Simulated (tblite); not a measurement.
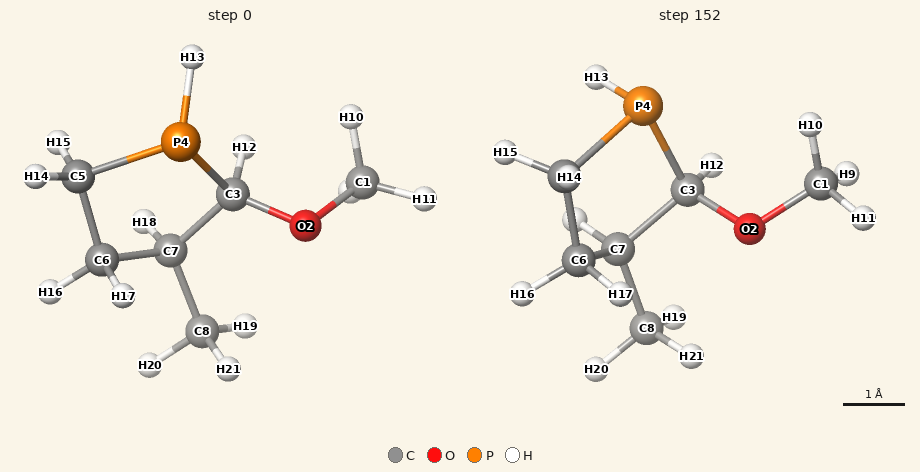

The structure of C6H13OP before (left) and after (right) a relaxation, at one scale.

Style: ball-and-stick. Shown at a tilt.

Computed with GFN2-xTB geometry optimisation, gas phase (tblite). 

### What changed between the two?

H13 moves most after the best rigid fit: 2.16 Å. By element the largest moves are H 2.16 Å, P 1.08 Å, C 0.72 Å, O 0.30 Å. Among the contacts that change: O2–C3 1.356 → 1.408 Å, C3–C7 1.484 → 1.533 Å, C6–C7 1.495 → 1.528 Å, C7–H18 1.125 → 1.097 Å. Among the angles between lasting bonds that change: C3–P4–H13 111.8° → 92.5°, C5–P4–H13 114.6° → 95.8°, P4–C5–C6 97.3° → 108.4°. Groups turn about O2–C3 by about 45°, C3–C7 by about 35°, C5–C6 by about 25°. Over 152 geometry steps the energy falls by 1.363 eV.
